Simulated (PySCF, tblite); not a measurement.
# Sn₂H₄Se₂: changes of charge

What do calculations give for the changes of charge of Sn₂H₄Se₂ (`[Se]1[SnH2][Se][SnH2]1`)?

Computed with tblite 0.8.0 and PySCF 2.14.0 and routines of our own; the level stands in each step. Atoms count from 0.

5 further runs of the same task are left out: 5 for a known fault of the program.

### Step 1. The starting structure

8 atoms, charge 0, multiplicity 1; geometry from: start built from the parent or by distance geometry.

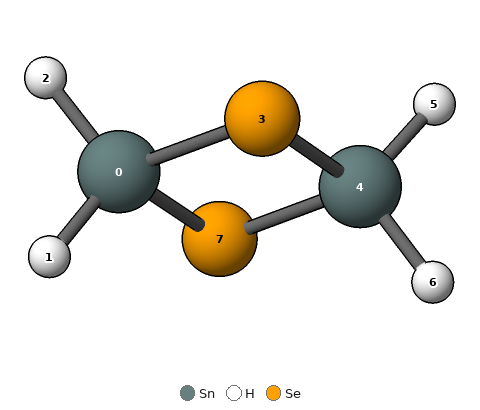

The starting geometry (tin teal, hydrogen white, selenium orange); sticks join atoms by distance alone.

### Step 2. Relaxing the molecule with GFN2-xTB

Job settings and geometry (Å):

```
{"job": {"kind": "relax", "xc": "GFN2-xTB", "basis": "xTB"}, "charge": 0, "multiplicity": 1}
Sn     0.942000    -1.231000     0.724500
H      2.206200    -2.078900    -0.031600
H      0.770800    -1.838600     2.332900
Se     1.238500     1.336600     0.621800
Sn    -0.930500     1.220600    -0.715500
H     -2.231500     2.102400    -0.019200
H     -0.735400     1.818300    -2.342800
Se    -1.241800    -1.310600    -0.619200
```

Started as:

```
OMP_NUM_THREADS=1 python redox_run.py task.json out
```

The driver reads the jobs from task.json and runs them one after another.

Output:

```text
step      E/eV     max force
  0    -344.80524    0.319
  1    -344.80876    0.232
  2    -344.81275    0.037
  3    -344.81281    0.031
  4    -344.81312    0.032
  5    -344.81315    0.029
  6    -344.81325    0.016
  7    -344.81327    0.017
  8    -344.81331    0.021
  9    -344.81334    0.018
 10    -344.81337    0.011
 11    -344.81338    0.007
```

Hardware: 1 thread of Intel Xeon 6975P-C, shared host.

The steps of the relaxation:

```csv
step,energy from step 0 (eV),largest force (eV/Å)
0,0.0000,0.3191
1,-0.0035,0.2322
2,-0.0075,0.0367
3,-0.0076,0.0312
4,-0.0079,0.0318
5,-0.0079,0.0289
6,-0.0080,0.0157
7,-0.0080,0.0169
8,-0.0081,0.0212
9,-0.0081,0.0185
10,-0.0081,0.0112
11,-0.0081,0.0068
```

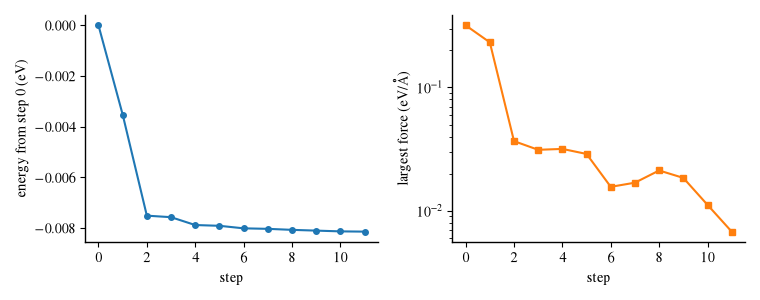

Energy and force, step by step.

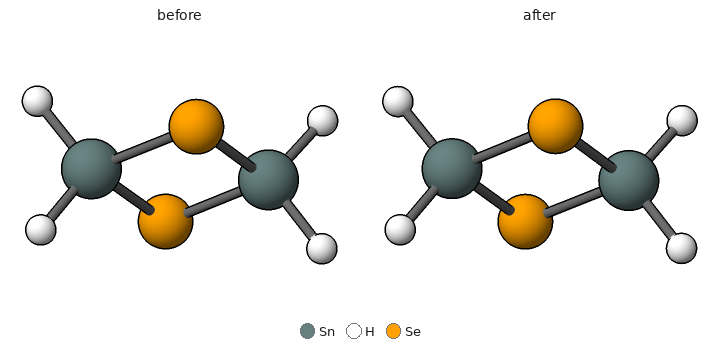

The geometry before (left) and after (right).

Close pairs (by a distance rule), those that changed most:

```csv
bond,before (Å),after (Å),change (Å)
Sn4–H6,1.745,1.719,-0.025
Sn0–Se3,2.587,2.567,-0.019
Sn0–H1,1.700,1.719,+0.019
Se3–Sn4,2.551,2.567,+0.016
Sn4–Se7,2.552,2.567,+0.015
Sn0–H2,1.728,1.719,-0.009
Sn0–Se7,2.565,2.566,+0.001
Sn4–H5,1.719,1.720,+0.001
```

The final coordinates are the input of the step that follows.

### Step 3. Harmonic vibrations with GFN2-xTB

Job settings and geometry (Å):

```
{"job": {"kind": "ir", "xc": "GFN2-xTB", "basis": "xTB"}, "charge": 0, "multiplicity": 1}
Sn     0.931672    -1.219413     0.721936
H      2.216639    -2.081419    -0.026694
H      0.772960    -1.828327     2.321793
Se     1.242389     1.327512     0.634555
Sn    -0.928842     1.225132    -0.730711
H     -2.224219     2.100300    -0.014326
H     -0.739657     1.814309    -2.334915
Se    -1.252837    -1.319269    -0.620769
```

Output:

```text
mode    cm-1     km/mol
  1      46.5      2.71
  2     102.3      0.00
  3     136.7      0.00
  4     174.1      5.89
  5     200.0      0.00
  6     202.0      0.06
  7     278.8      0.02
  8     301.3     52.03
  9     355.7      0.00
 10     374.6      0.01
 11     378.7      0.01
 12     495.0    853.09
 13     624.3      0.18
 14     635.8    850.25
 15    1360.4    533.27
 16    1364.4     56.71
 17    1536.1    444.96
 18    1538.2    424.25
ZPE 60.441  H(298)-E 87.129  G(298)-E -33.575 kJ/mol  S 404.85 J/(mol K)
```

The strongest bands and the atoms that carry them (share of the mass-weighted mode):

```csv
cm⁻¹,km/mol,atoms
174,5.9,"Se7 30 %, Se3 30 %, Sn4 20 %, Sn0 19 %"
301,52.0,"H5 24 %, H6 24 %, H2 23 %, H1 23 %"
495,853.1,"H1 24 %, H6 24 %, H5 24 %, H2 23 %"
636,850.2,"H1 25 %, H2 25 %, H6 24 %, H5 24 %"
1360,533.3,"H5 40 %, H6 39 %, H2 10 %, H1 10 %"
1364,56.7,"H2 40 %, H1 39 %, H5 10 %, H6 10 %"
1536,445.0,"H6 50 %, H5 49 %"
1538,424.2,"H1 50 %, H2 49 %"
```

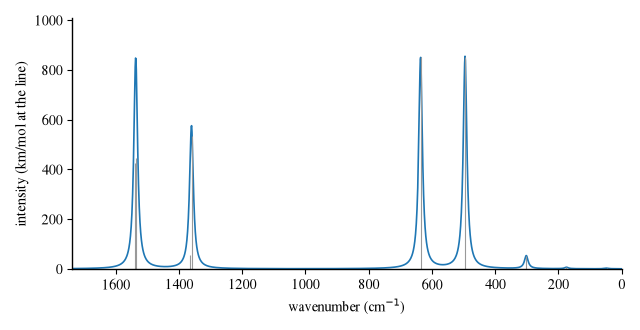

The infrared spectrum from these modes, unscaled. Lines are broadened to a width of 14 cm⁻¹ (Lorentzian).

### Step 4. Geometry optimisation at BP86-D3(BJ)/def2-SVP

Settings changed since step 3:

```diff
@@ -1,2 +1,2 @@
-{"job": {"kind": "ir", "xc": "GFN2-xTB", "basis": "xTB"}, "charge": 0, "multiplicity": 1}
+{"job": {"xc": "BP86", "basis": "def2-SVP", "d3": "d3bj", "grid": 1, "kind": "geom"}, "charge": 0, "multiplicity": 1}
 Sn     0.931672    -1.219413     0.721936
```

Output:

```text
step   0  E = -5234.41205418  max force = 0.005979
step   1  E = -5234.41292131  max force = 0.003828
step   2  E = -5234.41291576  max force = 0.003738
step   3  E = -5234.41305079  max force = 0.001833
step   4  E = -5234.41308023  max force = 0.000790
step   5  E = -5234.41309295  max force = 0.000786
step   6  E = -5234.41308787  max force = 0.000687
step   7  E = -5234.41309081  max force = 0.000727
optimisation converged
```

It took 78 s on 1 thread of Intel Xeon 6975P-C, shared host; peak memory 0.57 GiB.

The steps of the relaxation:

```csv
step,energy from step 0 (eV),largest force component (eV/Å)
0,0.0000,0.3075
1,-0.0236,0.1968
2,-0.0234,0.1922
3,-0.0271,0.0943
4,-0.0279,0.0406
5,-0.0283,0.0404
6,-0.0281,0.0353
7,-0.0282,0.0374
```

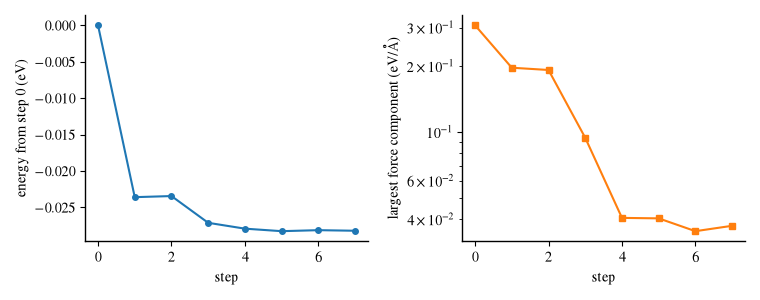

Energy and force, step by step.

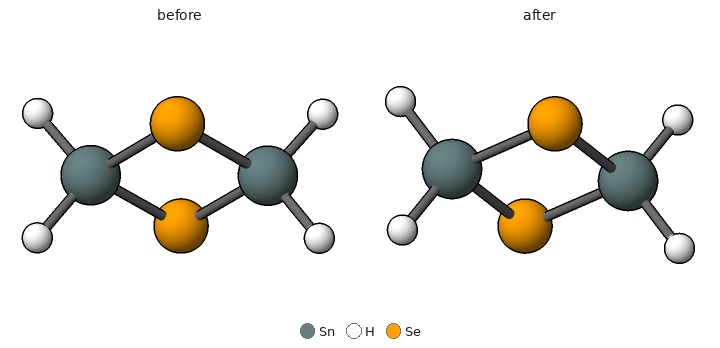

Before and after, at one scale.

Close pairs (by a distance rule), those that changed most:

```csv
bond,before (Å),after (Å),change (Å)
Sn0–Se7,2.566,2.587,+0.020
Se3–Sn4,2.567,2.586,+0.020
Sn4–Se7,2.567,2.583,+0.016
Sn0–Se3,2.567,2.583,+0.015
Sn0–H1,1.719,1.732,+0.013
Sn0–H2,1.719,1.732,+0.013
Sn4–H6,1.719,1.732,+0.013
Sn4–H5,1.720,1.732,+0.013
```

The end geometry stands in the next job.

```csv
at the end point,value
point group (found at 0.08 Å tolerance),D2h
"rotational constants (GHz, main isotopes)","0.828, 0.687, 0.380"
dipole moment (D),0.00
```

### Step 5. Single point (Sn2H4Se2): PBE0-D3(BJ)/ma-def2-SVP

Geometry: BP86-D3(BJ)/def2-SVP.

Job settings and geometry (Å):

```
{"job": {"kind": "sp", "xc": "PBE0", "basis": "ma-def2-SVP", "d3": "d3bj", "grid": 2}, "charge": 0, "multiplicity": 1}
Sn     1.129814    -1.015452     0.770962
H      2.508642    -1.718847    -0.006791
H      1.043472    -1.486699     2.435728
Se     1.064271     1.550841     0.486957
Sn    -1.125480     1.020114    -0.783155
H     -2.504651     1.724467    -0.006838
H     -1.037410     1.490529    -2.448077
Se    -1.060781    -1.546088    -0.497854
```

Output:

```text
coarse grid: 40608 points
cycle   1  E = -5229.2027884014  dE = -4.400e+01  |g| = 3.864e+00  |ddm| = 1.230e+01
cycle   2  E = -5215.8857840744  dE =  1.332e+01  |g| = 8.416e+00  |ddm| = 1.734e+01
cycle   3  E = -5232.9423710415  dE = -1.706e+01  |g| = 5.868e-01  |ddm| = 1.447e+01
cycle   4  E = -5233.0126292283  dE = -7.026e-02  |g| = 4.370e-01  |ddm| = 1.611e+00
cycle   5  E = -5233.0608786260  dE = -4.825e-02  |g| = 6.817e-02  |ddm| = 7.098e-01
cycle   6  E = -5233.0616874879  dE = -8.089e-04  |g| = 1.636e-02  |ddm| = 8.477e-02
cycle   7  E = -5233.0617801733  dE = -9.269e-05  |g| = 3.216e-03  |ddm| = 3.005e-02
cycle   8  E = -5233.0617833372  dE = -3.164e-06  |g| = 2.285e-04  |ddm| = 5.603e-03
final grid: 75728 points
cycle   9  E = -5233.0617639815  dE = -5.515e-08  |g| = 1.635e-04  |ddm| = 1.101e-03
cycle  10  E = -5233.0617639796  dE =  1.864e-09  |g| = 1.681e-04  |ddm| = 5.073e-04
cycle  11  E = -5233.0617639875  dE = -7.837e-09  |g| = 3.713e-05  |ddm| = 2.959e-04
converged SCF energy = -5233.0617639875
```

Wall time 5.6 s (1 thread of Intel Xeon 6975P-C, shared host); peak memory 0.63 GiB.

### Step 6. Single point (Sn2H4Se2+ (doublet)): PBE0-D3(BJ)/ma-def2-SVP

Geometry: BP86-D3(BJ)/def2-SVP, that of another charge or spin state.

Settings changed since step 5:

```diff
@@ -1,2 +1,2 @@
-{"job": {"kind": "sp", "xc": "PBE0", "basis": "ma-def2-SVP", "d3": "d3bj", "grid": 2}, "charge": 0, "multiplicity": 1}
+{"job": {"kind": "sp", "xc": "PBE0", "basis": "ma-def2-SVP", "d3": "d3bj", "grid": 2}, "charge": 1, "multiplicity": 2}
 Sn     1.129814    -1.015452     0.770962
```

Output:

```text
final grid: 75728 points
cycle   1  E = -5232.7427049542  dE =  1.548e-09  |g| = 4.429e-05  |ddm| = 8.961e-05
converged SCF energy = -5232.7427049542
```

Wall time 40 s (1 thread of Intel Xeon 6975P-C, shared host); peak memory 0.66 GiB.

### Step 7. Optimising the geometry with GFN2-xTB

This step treats Sn₂H₄Se₂+ (doublet), labelled `[Se]1[SnH2][Se+][SnH2]1` (the label fixes atoms and charge, not where charge and spin sit).

Job settings and geometry (Å):

```
{"job": {"kind": "relax", "xc": "GFN2-xTB", "basis": "xTB"}, "charge": 1, "multiplicity": 2}
Sn     1.146100    -1.021600     0.765700
H      2.497900    -1.710200    -0.029800
H      1.060900    -1.494300     2.438900
Se     1.061800     1.565500     0.466400
Sn    -1.128700     1.016300    -0.771800
H     -2.515600     1.722700    -0.015600
H     -1.037000     1.496400    -2.459100
Se    -1.049300    -1.537100    -0.492800
```

Output:

```text
step      E/eV     max force
  0    -331.65778    0.942
  1    -331.67844    0.712
  2    -331.70288    0.097
  3    -331.70327    0.086
  4    -331.70600    0.110
  5    -331.70689    0.112
  6    -331.70749    0.079
  7    -331.70787    0.052
  8    -331.70825    0.046
  9    -331.70852    0.057
 10    -331.70876    0.052
 11    -331.70901    0.046
 12    -331.70930    0.043
 13    -331.70955    0.045
 14    -331.70973    0.045
 15    -331.70988    0.038
 16    -331.71003    0.041
 17    -331.71012    0.027
 18    -331.71017    0.018
 19    -331.71019    0.014
 20    -331.71021    0.014
 21    -331.71022    0.008
```

Hardware: 1 thread of Intel Xeon 6975P-C, shared host.

Step by step:

```csv
step,energy from step 0 (eV),largest force (eV/Å)
0,0.0000,0.9417
1,-0.0207,0.7118
2,-0.0451,0.0968
3,-0.0455,0.0857
4,-0.0482,0.1102
5,-0.0491,0.1118
6,-0.0497,0.0793
7,-0.0501,0.0523
8,-0.0505,0.0462
9,-0.0507,0.0573
10,-0.0510,0.0520
11,-0.0512,0.0456
12,-0.0515,0.0427
13,-0.0518,0.0453
14,-0.0519,0.0446
15,-0.0521,0.0382
16,-0.0523,0.0410
17,-0.0523,0.0267
18,-0.0524,0.0177
19,-0.0524,0.0145
20,-0.0524,0.0139
21,-0.0524,0.0081
```

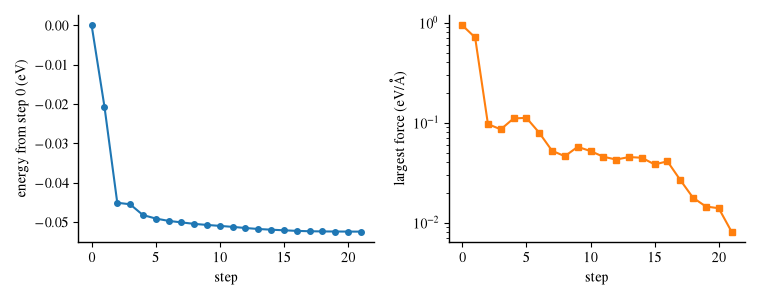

Energy and largest force along the relaxation.

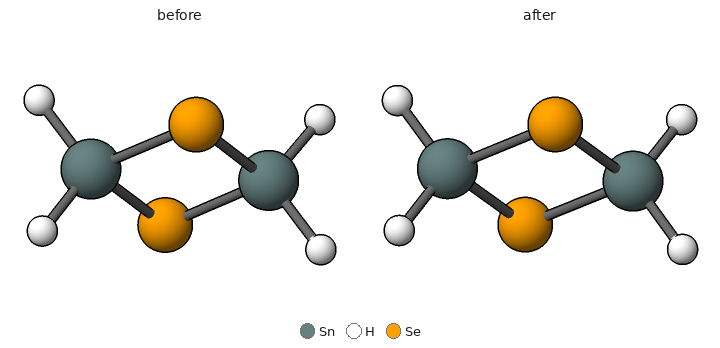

The geometry before (left) and after (right).

Close pairs (by a distance rule), those that changed most:

```csv
bond,before (Å),after (Å),change (Å)
Sn4–Se7,2.570,2.626,+0.056
Se3–Sn4,2.575,2.624,+0.048
Sn4–H6,1.757,1.711,-0.046
Sn0–Se7,2.583,2.625,+0.043
Sn0–H2,1.741,1.710,-0.031
Sn4–H5,1.730,1.710,-0.020
Sn0–Se3,2.606,2.626,+0.020
Sn0–H1,1.713,1.710,-0.003
```

The end geometry stands in the next job.

[end of part 1 of 2]
